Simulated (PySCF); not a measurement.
## Run report: HF, geometry relaxation

HF, computed with RKS PBE0-D4/def2-TZVP, density fitting (PySCF 2.14.0).

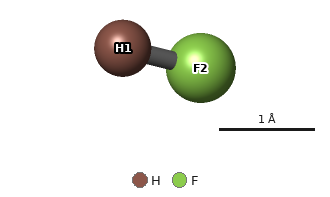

**Figure 1.** The starting structure (ball-and-stick view, seen at a tilt; atoms are numbered from 1 in the order of the input). Bond lengths as drawn: F–H 0.97 Å.

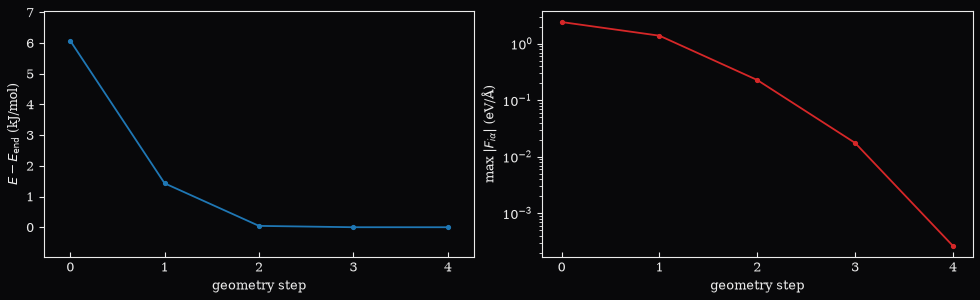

**Figure 2.** Progress of the relaxation, step by step (the first geometry is step 0 here and step 1 in the log).

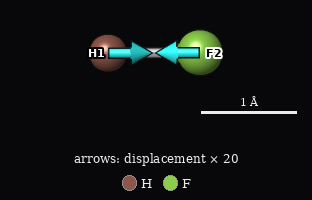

**Figure 3.** The starting structure with the displacements as teal arrows, magnified 20 times (ball-and-stick view, seen at a tilt). The two geometries are laid on each other by the best rigid fit. Over 4 geometry steps the energy falls by 6.08 kJ/mol. Largest force component: 2.4 eV/Å at the start, 0.00026 eV/Å at the end. The largest moves after the best rigid fit, 0.024 Å, are those of H1 and F2. By element the largest moves are F 0.024 Å, H 0.024 Å. Distances before and after: H1–F2 0.968 → 0.920 Å. (Atoms are counted from 1 in the order of the input.)

The input that produced these results follows, with the program's output.

Input
```python
import json, numpy as np
from pyscf import gto, scf, dft, mp, cc
EV, BOHR = 27.211386245988, 0.529177210903
mol = gto.M(atom="""
H 0.479086 0.274927 1.307466
F 0.417723 1.226110 1.137148
""", basis="def2-tzvp", charge=0, spin=0, max_memory=8670, verbose=0)
def mean_field(mol, dm=None):
    mf = dft.RKS(mol, xc="pbe0").density_fit()
    mf.conv_tol = 1e-9; mf.grids.level = 4
    mf.kernel(dm0=dm)
    if not mf.converged: mf = mf.newton().run(mf.mo_coeff, mf.mo_occ)
    assert mf.converged
    return mf
def d4(mol):
    from pyscf.dispersion.dftd4 import DFTD4Dispersion
    real = gto.M(atom=[(mol.atom_pure_symbol(i), mol.atom_coord(i)) for i in range(2)], unit='B', charge=mol.charge, spin=None, basis='def2-svp', verbose=0)
    r = DFTD4Dispersion(real, xc="pbe0", atm=True).get_dispersion(grad=True); return r["energy"], r["gradient"]
def energy_and_gradient(mol, dm=None):
    mf = mean_field(mol, dm); e, g = d4(mol)
    return mf, (mf.e_tot + e) * EV, (mf.nuc_grad_method().kernel()[:2] + g) * EV / BOHR
out = {}
# rational-function steps on a BFGS-updated Hessian; the first Hessian (eV/A^2) comes from GFN2-xTB
H = np.load("h0.npy"); x = mol.atom_coords(unit="A").ravel(); dm = old = None; trust = 0.2; steps = []
for it in range(90):
    mol.set_geom_(x.reshape(-1, 3), unit="A"); mf, e, g = energy_and_gradient(mol, dm); g = g.ravel(); dm = mf.make_rdm1()
    print(f"relax step {it + 1}: E = {e:.6f} eV, largest force component {abs(g).max():.4f} eV/A", flush=True); steps.append([e, x.reshape(-1, 3).tolist(), (-g).reshape(-1, 3).tolist()])
    if abs(g).max() < 0.008: out['converged'] = True; break
    if old is not None:
        s, z = x - old[0], g - old[1]
        if s @ z > 1e-8: H = H + np.outer(z, z) / (s @ z) - np.outer(H @ s, H @ s) / (s @ H @ s)
        trust = max(0.03, trust / 2) if e > old[2] + 1e-4 else min(0.35, trust * 1.3)
    w, V = np.linalg.eigh(H); w = np.maximum(abs(w), 0.08); f = V.T @ g; M = np.diag(np.append(w, 0.0)); M[-1, :-1] = M[:-1, -1] = f
    dx = V @ (-f / (w - np.linalg.eigvalsh(M)[0])); big = np.linalg.norm(dx.reshape(-1, 3), axis=1).max(); dx *= min(1, trust / big)
    old = (x, g, e); x = x + dx
out.update(energy=e, forces=steps[-1][2], positions=steps[-1][1], steps=steps)
out['s2'] = mf.spin_square()[0]; out['nelec'] = mol.nelec
print(f"Total energy {out['energy']:.6f} eV, <S^2> {out['s2']:.4f}")
json.dump(out, open("out.json", "w"), default=float)
```

Launched with:
```bash
OMP_NUM_THREADS=4 python run.py
```

The program's output
```
relax step 1: E = -2731.740885 eV, largest force component 2.4224 eV/A
relax step 2: E = -2731.789036 eV, largest force component 1.3889 eV/A
relax step 3: E = -2731.803410 eV, largest force component 0.2282 eV/A
relax step 4: E = -2731.803860 eV, largest force component 0.0176 eV/A
relax step 5: E = -2731.803863 eV, largest force component 0.0003 eV/A
Total energy -2731.803863 eV, <S^2> 0.0000
```

Trajectory as extended XYZ (Å, eV, eV/Å), 5 frames, from step=1 to step=5
```
2
Properties=species:S:1:pos:R:3:forces:R:3 step=1 energy=-2731.74089
H     0.4791    0.2749    1.3075   -0.1563   2.4224  -0.4338
F     0.4177    1.2261    1.1371    0.1563  -2.4224   0.4338
2
Properties=species:S:1:pos:R:3:forces:R:3 step=2 energy=-2731.78904
H     0.4769    0.3092    1.3013    0.0896  -1.3889   0.2487
F     0.4200    1.1918    1.1433   -0.0895   1.3889  -0.2487
2
Properties=species:S:1:pos:R:3:forces:R:3 step=3 energy=-2731.80341
H     0.4778    0.2966    1.3036   -0.0147   0.2282  -0.0409
F     0.4193    1.2042    1.1411    0.0147  -0.2282   0.0409
2
Properties=species:S:1:pos:R:3:forces:R:3 step=4 energy=-2731.80386
H     0.4778    0.2986    1.3033   -0.0011   0.0176  -0.0031
F     0.4195    1.2027    1.1414    0.0012  -0.0175   0.0031
2
Properties=species:S:1:pos:R:3:forces:R:3 step=5 energy=-2731.80386
H     0.4780    0.2990    1.3032    0.0000  -0.0002   0.0000
F     0.4197    1.2028    1.1414    0.0000   0.0003   0.0000
```

Summary

```json
{"quantity": "outcome", "value": "converged"}
{"quantity": "total energy", "value": "−2731.8039 eV"}
{"quantity": "largest force (length of the vector) at the end", "value": "under 0.001 eV/Å"}
{"quantity": "hardware", "value": "4 threads of Intel Xeon @ 2.50GHz, 180 GiB of memory available, shared host"}
{"quantity": "wall time", "value": "6.7 s (CPU time 18 s)"}
{"quantity": "peak memory", "value": "0.32 GiB"}
```
